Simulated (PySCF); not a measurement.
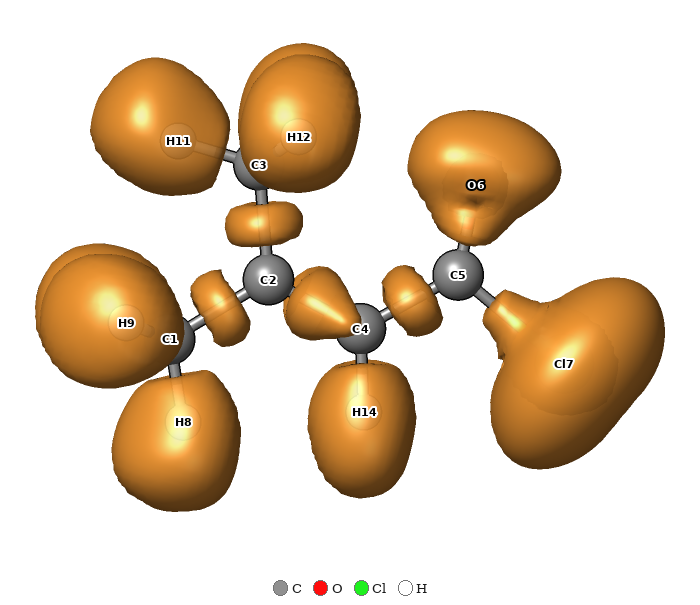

Figure 1: C₅H₇ClO. Isosurface of the ELF at 0.75 (orange), seen across its widest extent. Only the valence region is drawn (cores and ρ < 0.01 e/Å³ removed).

Geometry: GFN2-xTB.

All numbers below come from wB97X-D/def2-SVPD, SCF density, gas phase in PySCF 2.14.0.

```yaml
atoms:
  - { symbol: C, position_ang: [-1.3681, -1.1986, 0.0551] }
  - { symbol: C, position_ang: [-0.3070, -0.1659, -0.1088] }
  - { symbol: C, position_ang: [-0.7674, 1.2475, -0.1917] }
  - { symbol: C, position_ang: [0.9920, -0.5188, -0.1747] }
  - { symbol: C, position_ang: [2.0572, 0.4371, -0.3325] }
  - { symbol: O, position_ang: [2.0163, 1.6246, -0.4247] }
  - { symbol: Cl, position_ang: [3.6507, -0.3748, -0.3896] }
  - { symbol: H, position_ang: [-0.9529, -2.2009, 0.1110] }
  - { symbol: H, position_ang: [-1.9390, -0.9990, 0.9617] }
  - { symbol: H, position_ang: [-2.0629, -1.1477, -0.7828] }
  - { symbol: H, position_ang: [-1.8508, 1.3133, -0.1405] }
  - { symbol: H, position_ang: [-0.3311, 1.8330, 0.6167] }
  - { symbol: H, position_ang: [-0.4188, 1.7055, -1.1163] }
  - { symbol: H, position_ang: [1.2814, -1.5558, -0.1100] }
```

Where are the electrons localised?

At this value the surface marks out four regions between bonded C–C atoms (shared pairs), seven regions around hydrogen nuclei, one region on Cl in which the atom's valence shell and bonds are merged and one region on O in which the atom's valence shell and bonds are merged.

Values along some short contacts:
C–O (1.19 Å): the ELF peaks at about 0.85 between the atoms; a short, multiple covalent bond. C–C (1.35 Å): the ELF peaks at about 0.95 between the atoms: a covalent bond.

The TDDFT wB97X-D/def2-SVPD run behind this (14 atoms in its input) needed 1.7 min on one thread (processor not recorded).
